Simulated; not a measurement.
# Band structure of AlCl₃ monolayer in an electric field

AlCl₃ monolayer, a = 5.951 Å in the plane. A PBE calculation by the program (a plane-wave cutoff of 420 eV and 12 × 12 × 1 k-points). The field stands at right angles to the layer. Each panel has its zero at its own valence-band top.

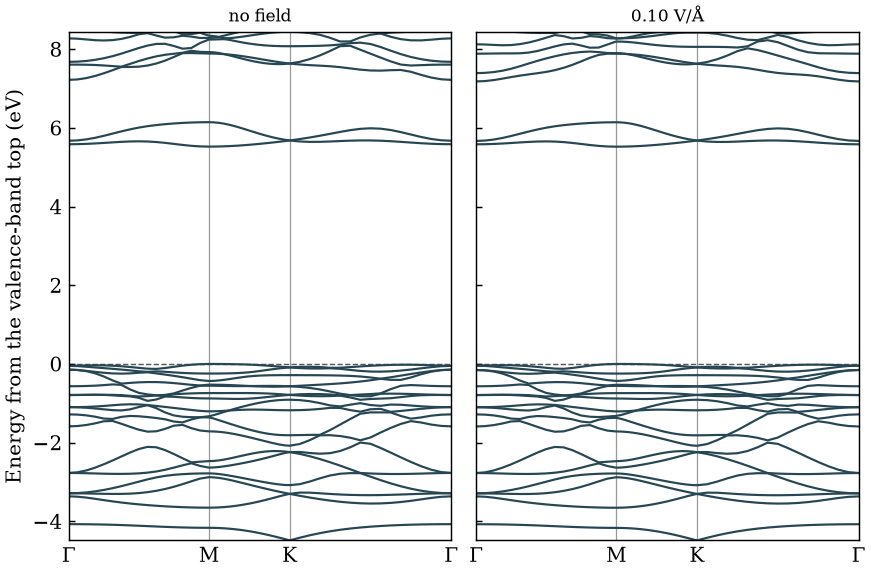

```
   field  gap on the path (eV)  smallest vertical gap (eV)  valence top  conduction bottom
no field                  5.53                        5.53            M                  M
0.10 V/Å                  5.52                        5.52            M                  M
```

The gap on this path changes by less than 0.01 eV. Gaps from PBE tend to fall short of measured ones, often by a third or more.

Measured cost of the runs behind these results (PBE-D3(BJ), AlCl3, 8 atoms, k-mesh 12×12×1, cutoff 420 eV), all on 2 threads of AMD EPYC 9R45 (Zen 5), shared host:

| run | wall time |
| --- | --- |
| SCF, bands and DOS | 13 s |
| SCF and bands | 13 s |
